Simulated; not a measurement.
# Magnetoresistance across the layers: Rh(100) / 2 Fe(100) / 4 Rh(100) / 2 Fe(100) / Rh(100), part 2 of 3

How do magnetoresistance and coupling change with the spacer in Rh(100) / 2 Fe(100) / 4 Rh(100) / 2 Fe(100) / Rh(100)?

unnamed code; plane-wave DFT, PBE, PAW files, collinear spin; ballistic transport by layer matching (Landauer), zero bias; PAW set soft_1.

So far. Step 2 (Parallel, 4-layer spacer): The lead's potential steps by 10 meV from period to period, small in itself. The program estimates the junction's conductance to 7.5 % from the k-mesh, 0.1 % from the leads' distance from neutral and 279 % from their steps; more lead layers would test the latter.

In doubt: warnings of the run leave room for a lower electronic state (in some of the runs), so energies may not be the lowest and differences between runs may mislead.

**3. Antiparallel, 4-layer spacer, alignment antiparallel**

The second film's moments are reversed.

input.yaml reads:

```yaml
crystal:
  lattice:
    - [2.6891977995, 0.0, 0.0]
    - [0.0, 2.6891977995, 0.0]
    - [0.0, 0.0, 29.3324887881]
  atoms:
    - { symbol: Rh, position: [0.0, 0.0, 0.0324137173] }
    - { symbol: Rh, position: [0.5, 0.5, 0.097241152] }
    - { symbol: Rh, position: [0.0, 0.0, 0.1620685866] }
    - { symbol: Rh, position: [0.5, 0.5, 0.2268960213] }
    - { symbol: Fe, position: [0.0, 0.0, 0.2870685866], spin: 3.0 }
    - { symbol: Fe, position: [0.5, 0.5, 0.3425862827], spin: 3.0 }
    - { symbol: Rh, position: [0.0, 0.0, 0.402758848] }
    - { symbol: Rh, position: [0.5, 0.5, 0.4675862827] }
    - { symbol: Rh, position: [0.0, 0.0, 0.5324137173] }
    - { symbol: Rh, position: [0.5, 0.5, 0.597241152] }
    - { symbol: Fe, position: [0.0, 0.0, 0.6574137173], spin: -3.0 }
    - { symbol: Fe, position: [0.5, 0.5, 0.7129314134], spin: -3.0 }
    - { symbol: Rh, position: [0.0, 0.0, 0.7731039787] }
    - { symbol: Rh, position: [0.5, 0.5, 0.8379314134] }
    - { symbol: Rh, position: [0.0, 0.0, 0.902758848] }
    - { symbol: Rh, position: [0.5, 0.5, 0.9675862827] }
magnetization:
  spin_polarized: true
kpoints:
  mp_grid: { grid: [15, 15, 1] }
hamiltonian:
  xc: pbe
  pseudopotentials: { kind: paw, paw: { folder: soft_1 } }
scf:
  occupations: { method: fermi_dirac, width: 0.05 }
output:
  transmission:
    leads: [[0, 1]]
    kmesh: [24, 24]
    e_range: [-0.27, 0.27]
    de: 0.036
  write_potential: true
  write_density: true
  volumetric_format: npy
  elf: true
```

Launch:

```bash
dft run input.yaml --threads 8 --pin off --max-ram 15360MiB --backend cpu --events-out ev --progress --plain --runs-dir out
```

Numbers of over 12 decimals in the logs are rounded to 6 here.

The program printed:

```text
[...]
Crystal: 16 atoms, lattice volume = 212.126 Å³
Basis set: ecut = 420 eV, 4199 PW (Γ)
Bands: 168, of which v1, the nominal top of the filled ones, is band 134 counted from 1 (133 counted from 0)
Symmetry: 8 space group operations
[...]
k-points: 36 of 225
[...]
Starting moments: Σ|m| = 12 μB on 4 of 16 sites
Starting magnetic order: antiferromagnet; an inversion exchanges its spin sublattices: spin-degenerate at every k-point
[...]
SCF iter   1: F=—  HF=-94761.382245 eV  |F-HF|=—  |Δ(HF+E_count)|=         —  Δρ=6.59e-2 (↑6.59e-2 ↓6.59e-2)  dr2=1.27e2  dr2_m=1.37e0  M=0.000 μB ∫|m|=9.606 μB  β_m=0.30  ethr=3.10e-3  ⟨swp⟩=4.2  Hψ=36155  notcnv=0  defer=265
[...]
SCF iter  21: F=-94757.011304 eV  HF=-94757.011304 eV  |F-HF|=7.65e-8  |Δ(HF+E_count)|=   5.30e-9  Δρ=2.90e-6 (↑2.90e-6 ↓2.90e-6)  dr2=8.18e-8  dr2_m=5.94e-9  M=0.000 μB ∫|m|=12.285 μB  ethr=3.73e-11  ⟨swp⟩=7.7  Hψ=38089  notcnv=0
SCF 1 converged in 21 iterations: F = -94757.011304 eV  dr2 = 8.18e-8
[...]
transmission: 955 of 9464 steps passed
transmission: 1907 of 9464 steps passed
[...]
transmission: 9464 of 9464 steps passed
SCF converged after 21 iterations
Magnetization: 0.0000 μB (134.0000 up, 134.0000 down)
Absolute magnetization: 12.2913 μB (∫|ρ↑−ρ↓|, with the PAW one-centre terms)
[...]
Per-site moments (μB) at R_I (Å): [(0.024250, 1.109294), (-0.011551, 1.109294), (-0.143316, 1.109294), (0.180535, 1.070209), (2.625857, 1.032719), (2.627170, 1.032719), (0.166853, 1.070209), (-0.096250, 1.109294), (0.096250, 1.109294), (-0.166853, 1.070209), (-2.627170, 1.032719), (-2.625857, 1.032719), (-0.180535, 1.070209), (0.143316, 1.109294), (0.011551, 1.109294), (-0.024250, 1.109294)]
Free energy (F): -94757.011304 eV
[...]
Internal energy: -94756.851951 eV  (E = F + TS)
E sigma→0 (E₀):  -94756.931627 eV
Entropy (-TS):   -0.159353 eV (-9.960 meV/atom)
Fermi energy:    21.406970 eV
[...]
--- Band table (eV; the first three rows and the last of 72) ---
  k-point 0 ↑: bands = [... 130 lower, 21.0150, 21.0321, 21.0321, 21.0714, 21.2493, 21.3162, 21.3697, 21.4597, ... 30 higher]
  k-point 1 ↑: bands = [... 130 lower, 20.8921, 21.0270, 21.0711, 21.1149, 21.1673, 21.3082, 21.3106, 21.3384, ... 30 higher]
  k-point 2 ↑: bands = [... 130 lower, 20.7194, 20.8701, 20.9042, 21.0183, 21.0220, 21.1159, 21.2576, 21.2669, ... 30 higher]
  k-point 35 ↓: bands = [... 130 lower, 22.3212, 22.3269, 22.3526, 22.3575, 22.3833, 22.4005, 22.4973, 22.5035, ... 30 higher]
--- Transmission ---
  basis      : 69 plane waves across, 52 finite elements along
  points     : 91, standing for a mesh of 24 x 24
[...]
filled         : 5.4 meV over the level at which it is neutral
    channels       : 2.166667e0 up, 2.152778e0 down
[...]
slowest decay  : 0.0153 /Å at (0.4167, 0.2917)
  junction   : crystal 0 to crystal 0, 0.70 to 28.13 Å
    transmission   : 3.912103e-1 up, 3.939722e-1 down
[...]
resistance     : 1.9300e-3 Ω µm² beyond half of each lead's own
```

It took 3.7 min on 8 threads of Intel Xeon at 2.70GHz, shared host; peak memory 2.9 GiB; 22 min of CPU time.

Numbers from this step:

| Item | Value |
| --- | --- |
| free energy | -94757.0113 eV |
| energy at zero smearing | -94756.9316 eV |
| absolute magnetization | 12.29 μB |
| step of the lead's potential | 10.8 meV |
| conductance of the junction | 4.24e14 S/m² |
| junction conductance per cell | 0.3954 G₀ |
| estimated errors of the junction's conductance | 0.6, 0.7, 11.9, 15, 0 % (energy step, band edges, k-mesh, leads' steps, distance from neutral) |
| area resistance that the stack adds (contact term taken off, spin by spin) | 1.930 fΩ m² |

Per spin. Transmission, zone mean against energy, zero at the Fermi level:

| energy (eV) | T up | T down |
| --- | --- | --- |
| -0.270 | 0.466 | 0.467 |
| -0.234 | 0.452 | 0.454 |
| -0.198 | 0.431 | 0.429 |
| -0.162 | 0.451 | 0.444 |
| -0.126 | 0.421 | 0.421 |
| -0.090 | 0.386 | 0.386 |
| -0.054 | 0.405 | 0.399 |
| -0.018 | 0.390 | 0.388 |
| 0.018 | 0.391 | 0.394 |
| 0.054 | 0.393 | 0.393 |
| 0.090 | 0.429 | 0.428 |
| 0.126 | 0.450 | 0.449 |
| 0.162 | 0.466 | 0.464 |
| 0.198 | 0.445 | 0.445 |
| 0.234 | 0.458 | 0.465 |
| 0.270 | 0.477 | 0.478 |

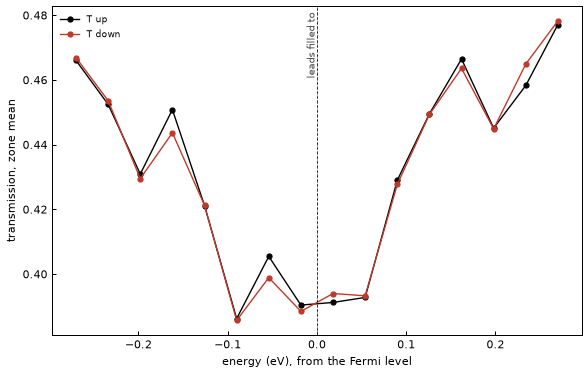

Transmission, zone mean against energy.

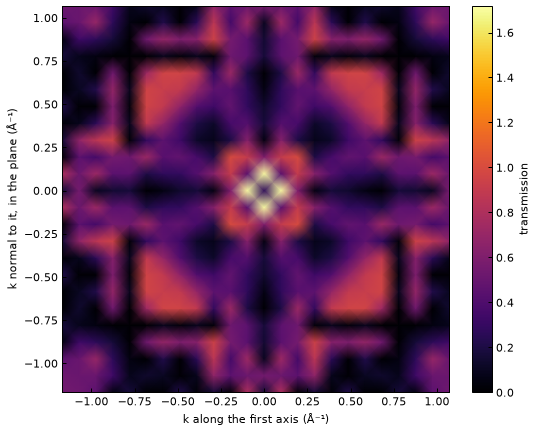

Transmission over k1 and k2. At -0.0180 eV from the Fermi level (the log's summary may quote the solved energy on the other side of it), spin up.

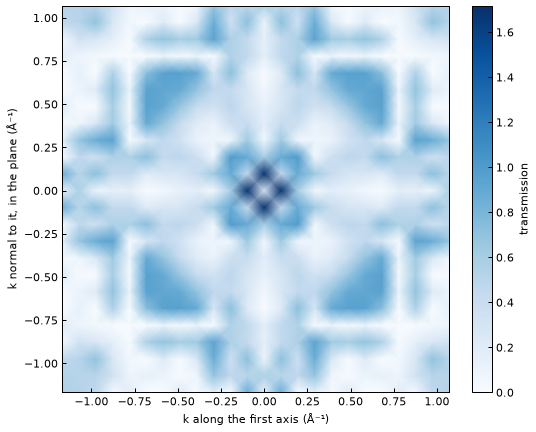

Transmission over k1 and k2. At -0.0180 eV from the Fermi level (the log's summary may quote the solved energy on the other side of it), spin down.

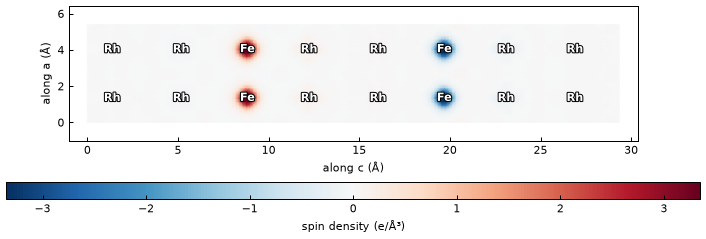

Spin density in the ca plane at fractional y = 0.000, with atoms of Rh and Fe within 0.2 Å of it. The map starts off the cell's origin, so that atoms lie inside it.

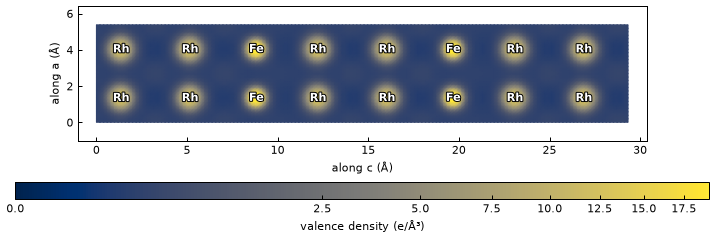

Valence density in the ca plane at fractional y = 0.000, with atoms of Rh and Fe within 0.2 Å of it. It is the smooth field of the valence electrons, not physical close to the nuclei. The map starts off the cell's origin, so that atoms lie inside it. The colour scale is stretched toward low values.

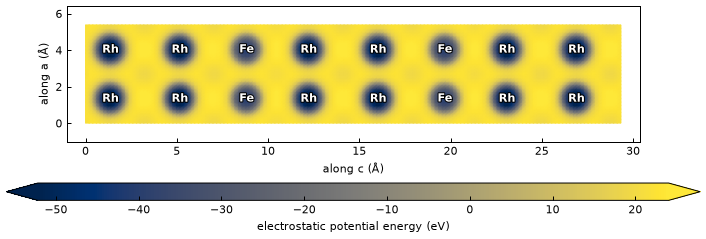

Electrostatic potential energy in the ca plane at fractional y = 0.000, with atoms of Rh and Fe within 0.2 Å of it. With pseudopotentials it is smooth inside the atoms' cores, unlike the true potential. The map starts off the cell's origin, so that atoms lie inside it.

The conductance of the junction is 4.2e14 S/m², 38 % under the 6.8e14 S/m² of the last finished run.

**4. Magnetoresistance, 4-layer spacer**

This step: plane-wave DFT, PBE, PAW files, collinear spin; ballistic transport by layer matching (Landauer), zero bias; (parallel - antiparallel) / antiparallel conductance; PAW set soft_1.

This step gave:

```yaml
parallel: 6.79e14
antiparallel: 4.24e14
magnetoresistance: 60.32 %
```

Parallel films pass 0.679 and antiparallel ones 0.424×10¹⁵ S/m², a magnetoresistance of 60 %: one spin passes both films easily only when they are parallel.

**5. Coupling energy, 4-layer spacer**

This step: plane-wave DFT, PBE, PAW files, collinear spin; ballistic transport by layer matching (Landauer), zero bias; (E parallel - E antiparallel) / 2A, printed in mJ/m^2; PAW set soft_1.

This step gave:

| Property | Result |
| --- | --- |
| E parallel less E antiparallel | 0.03569 eV |
| coupling of the two films | 39.54 mJ/m² |

The antiparallel state lies lower, by 36 meV per cell.

**6. Parallel, 5-layer spacer, spacer layers 5**

The spacer grows to 5 layers, parallel moments first.

This step: plane-wave DFT, PBE, PAW files, collinear spin; ballistic transport by layer matching (Landauer), zero bias; PAW set soft_1.

System of this step: Rh(100) / 2 Fe(100) / 5 Rh(100) / 2 Fe(100) / Rh(100). The cell holds 18 atoms: 14 Rh and 4 Fe. Cell: a = 2.689 Å, b = 2.689 Å, c = 33.136 Å, α = 90.0°, β = 90.0°, γ = 90.0°. It derives from Rh and Fe. Regions: lead, 9 atoms (9 Rh); films, 9 atoms (4 Fe and 5 Rh). The structure is stacked along c, and the current runs across the ab planes.

input.yaml reads:

```yaml
crystal:
  lattice:
    - [2.6891977995, 0.0, 0.0]
    - [0.0, 2.6891977995, 0.0]
    - [0.0, 0.0, 33.1355887881]
  atoms:
    - { symbol: Rh, position: [0.0, 0.0, 0.0286934693] }
    - { symbol: Rh, position: [0.5, 0.5, 0.0860804079] }
    - { symbol: Rh, position: [0.0, 0.0, 0.1434673466] }
    - { symbol: Rh, position: [0.5, 0.5, 0.2008542852] }
    - { symbol: Fe, position: [0.0, 0.0, 0.2541206119], spin: 3.0 }
    - { symbol: Fe, position: [0.5, 0.5, 0.3032663267], spin: 3.0 }
    - { symbol: Rh, position: [0.0, 0.0, 0.3565326534] }
    - { symbol: Rh, position: [0.5, 0.5, 0.4139195921] }
    - { symbol: Rh, position: [0.0, 0.0, 0.4713065307] }
    - { symbol: Rh, position: [0.5, 0.5, 0.5286934693] }
    - { symbol: Rh, position: [0.0, 0.0, 0.5860804079] }
    - { symbol: Fe, position: [0.5, 0.5, 0.6393467347], spin: 3.0 }
    - { symbol: Fe, position: [0.0, 0.0, 0.6884924495], spin: 3.0 }
    - { symbol: Rh, position: [0.5, 0.5, 0.7417587762] }
    - { symbol: Rh, position: [0.0, 0.0, 0.7991457148] }
    - { symbol: Rh, position: [0.5, 0.5, 0.8565326534] }
    - { symbol: Rh, position: [0.0, 0.0, 0.9139195921] }
    - { symbol: Rh, position: [0.5, 0.5, 0.9713065307] }
magnetization:
  spin_polarized: true
kpoints:
  mp_grid: { grid: [15, 15, 1] }
hamiltonian:
  xc: pbe
  pseudopotentials: { kind: paw, paw: { folder: soft_1 } }
scf:
  occupations: { method: fermi_dirac, width: 0.05 }
output:
  transmission:
    leads: [[0, 1]]
    kmesh: [24, 24]
    e_range: [-0.27, 0.27]
    de: 0.036
  write_potential: true
  write_density: true
  volumetric_format: npy
```

The program printed:

```text
[...]
Crystal: 18 atoms, lattice volume = 239.629 Å³
Basis set: ecut = 420 eV, 4779 PW (Γ)
Bands: 189, of which v1, the nominal top of the filled ones, is band 151 counted from 1 (150 counted from 0)
Symmetry: 16 space group operations
[...]
k-points: 36 of 225
[...]
Starting moments: Σ|m| = 12 μB on 4 of 18 sites
[...]
points     : 91, standing for a mesh of 24 x 24
[...]
filled         : 9.5 meV over the level at which it is neutral
    channels       : 2.166667e0 up, 2.152778e0 down
[...]
slowest decay  : 0.0140 /Å at (0.4167, 0.2917)
  junction   : crystal 0 to crystal 0, -0.70 to 30.54 Å
    transmission   : 8.583944e-1 up, 4.299331e-1 down
[...]
resistance     : 9.4016e-4 Ω µm² beyond half of each lead's own
[key lines of the parts left out:]
SCF converged after 24 iterations
Magnetization: 10.5387 μB (156.2694 up, 145.7306 down)
Free energy (F): -107562.857710 eV
Fermi energy:    21.528439 eV
```

Wall time 4 min (8 threads); peak memory 3.4 GiB; 23 min of CPU time.

Numbers from this step:

```yaml
free_energy: -107562.8577 eV
energy_at_zero_smearing: -107562.7610 eV
fermi_energy: 21.53 eV
magnetization: 10.54 μB
step_of_the_lead_s_potential: 7.9 meV
lead_conductance_per_cell: 2.168 G₀
conductance_of_the_junction: 6.98e14 S/m²
junction_conductance_per_cell: 0.6519 G₀
estimated_errors_of_the_junction_s_conductance: 0.1, 0.4, 6, 9.4, 0.4 % (energy step, band edges, k-mesh, leads' steps, distance from neutral)
area_resistance_that_the_stack_adds_contact_term_taken_off_spin_by_spin: 0.9402 fΩ m²
```

Per spin. Table of transmission, zone mean by energy, zero at the Fermi level:

| energy (eV) | T up | T down |
| --- | --- | --- |
| -0.270 | 0.855 | 0.380 |
| -0.234 | 0.872 | 0.333 |
| -0.198 | 0.845 | 0.393 |
| -0.162 | 0.856 | 0.325 |
| -0.126 | 0.864 | 0.355 |
| -0.090 | 0.899 | 0.365 |
| -0.054 | 0.877 | 0.400 |
| -0.018 | 0.874 | 0.416 |
| 0.018 | 0.858 | 0.430 |
| 0.054 | 0.838 | 0.524 |
| 0.090 | 0.797 | 0.533 |
| 0.126 | 0.820 | 0.534 |
| 0.162 | 0.841 | 0.576 |
| 0.198 | 0.767 | 0.601 |
| 0.234 | 0.753 | 0.515 |
| 0.270 | 0.694 | 0.547 |

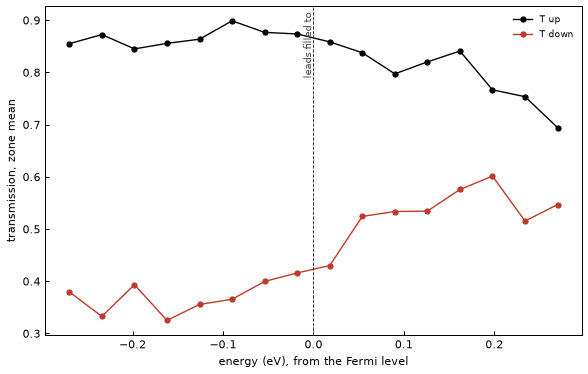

Transmission, zone mean, plotted against energy.

The conductance of the junction is 7.0e14 S/m², 1.6 times the 4.2e14 S/m² of the last finished run.

**7. Antiparallel, 5-layer spacer, spacer layers 5, alignment antiparallel**

The second film's moments are reversed.

Edit input.yaml of step 6 so:

```diff
@@ -17,4 +17,4 @@
     - { symbol: Rh, position: [0.0, 0.0, 0.5860804079] }
-    - { symbol: Fe, position: [0.5, 0.5, 0.6393467347], spin: 3.0 }
-    - { symbol: Fe, position: [0.0, 0.0, 0.6884924495], spin: 3.0 }
+    - { symbol: Fe, position: [0.5, 0.5, 0.6393467347], spin: -3.0 }
+    - { symbol: Fe, position: [0.0, 0.0, 0.6884924495], spin: -3.0 }
     - { symbol: Rh, position: [0.5, 0.5, 0.7417587762] }
```

The program printed:

```text
[...]
Crystal: 18 atoms, lattice volume = 239.629 Å³
Basis set: ecut = 420 eV, 4779 PW (Γ)
Bands: 189, of which v1, the nominal top of the filled ones, is band 151 counted from 1 (150 counted from 0)
Symmetry: 8 space group operations
[...]
k-points: 36 of 225
[...]
Starting moments: Σ|m| = 12 μB on 4 of 18 sites
[...]
points     : 91, standing for a mesh of 24 x 24
[...]
filled         : 2.8 meV over the level at which it is neutral
    channels       : 2.180556e0 up, 2.166667e0 down
[...]
slowest decay  : 0.0163 /Å at (0.4167, 0.2917)
  junction   : crystal 0 to crystal 0, -0.70 to 30.54 Å
    transmission   : 4.322464e-1 up, 4.303242e-1 down
[...]
resistance     : 1.7093e-3 Ω µm² beyond half of each lead's own
[key lines of the parts left out:]
SCF converged after 22 iterations
Magnetization: -0.0000 μB (151.0000 up, 151.0000 down)
Free energy (F): -107562.860640 eV
Fermi energy:    21.516602 eV
```

Run time: 4.4 min. Hardware: 8 threads; peak memory 3.5 GiB.

This step gave:

- free energy: -107562.8606 eV
- energy at zero smearing: -107562.7648 eV
- Fermi energy: 21.52 eV
- absolute magnetization: 12.38 μB
- step of the lead's potential: 5 meV
- estimated errors of the lead's conductance: 0, 6.3, 0 % (band edges, k-mesh, distance from neutral)
- lead conductance per cell: 2.165 G₀
- conductance of the junction: 4.67e14 S/m²
- junction conductance per cell: 0.4361 G₀
- estimated errors of the junction's conductance: 0.7, 1.7, 10.1, 8.5, 0 % (energy step, band edges, k-mesh, leads' steps, distance from neutral)
- area resistance that the stack adds (contact term taken off, spin by spin): 1.709 fΩ m²

Per spin. Transmission, zone mean against energy, zero at the Fermi level:

| energy (eV) | T up | T down |
| --- | --- | --- |
| -0.270 | 0.475 | 0.475 |
| -0.234 | 0.476 | 0.477 |
| -0.198 | 0.457 | 0.457 |
| -0.162 | 0.447 | 0.446 |
| -0.126 | 0.461 | 0.461 |
| -0.090 | 0.475 | 0.476 |
| -0.054 | 0.442 | 0.440 |
| -0.018 | 0.429 | 0.428 |
| 0.018 | 0.432 | 0.430 |
| 0.054 | 0.445 | 0.445 |
| 0.090 | 0.454 | 0.446 |
| 0.126 | 0.448 | 0.447 |
| 0.162 | 0.467 | 0.467 |
| 0.198 | 0.437 | 0.437 |
| 0.234 | 0.413 | 0.413 |
| 0.270 | 0.425 | 0.425 |

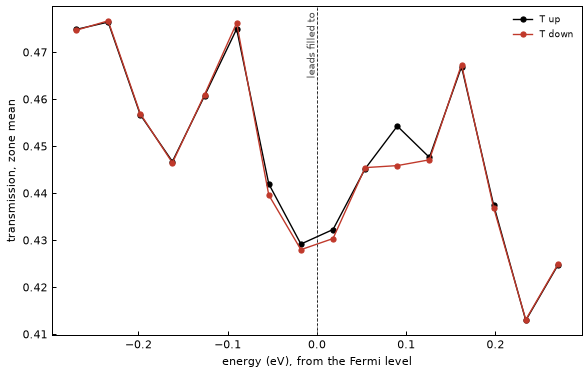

Transmission, zone mean against energy.

The conductance of the junction is 4.7e14 S/m², 33 % under the 7.0e14 S/m² of the last finished run.

**8. Magnetoresistance, 5-layer spacer**

This step: plane-wave DFT, PBE, PAW files, collinear spin; ballistic transport by layer matching (Landauer), zero bias; (parallel - antiparallel) / antiparallel conductance; PAW set soft_1.

This step gave:

```yaml
parallel: 6.98e14
antiparallel: 4.67e14
magnetoresistance: 49.49 %
```

Parallel films pass 0.698 and antiparallel ones 0.467×10¹⁵ S/m², a magnetoresistance of 49 %: one spin passes both films easily only when they are parallel.

**9. Coupling energy, 5-layer spacer**

This step: plane-wave DFT, PBE, PAW files, collinear spin; ballistic transport by layer matching (Landauer), zero bias; (E parallel - E antiparallel) / 2A, printed in mJ/m^2; PAW set soft_1.

This step gave:

```yaml
e_parallel_less_e_antiparallel: 0.003851 eV
coupling_of_the_two_films: 4.266 mJ/m²
```

The antiparallel state lies lower, by 3.9 meV per cell.

(Continued in part 3 of 3.)

[Logs are printed without paths, hosts, clocks, repeated set-up lines and the standing remarks that a program may print on its own settings, such as how far it seeks lower states.]

[Hosts, paths, dates, database ids (printed as entryN), source tags and the programs' standing remarks are cut or masked in the printed files.]
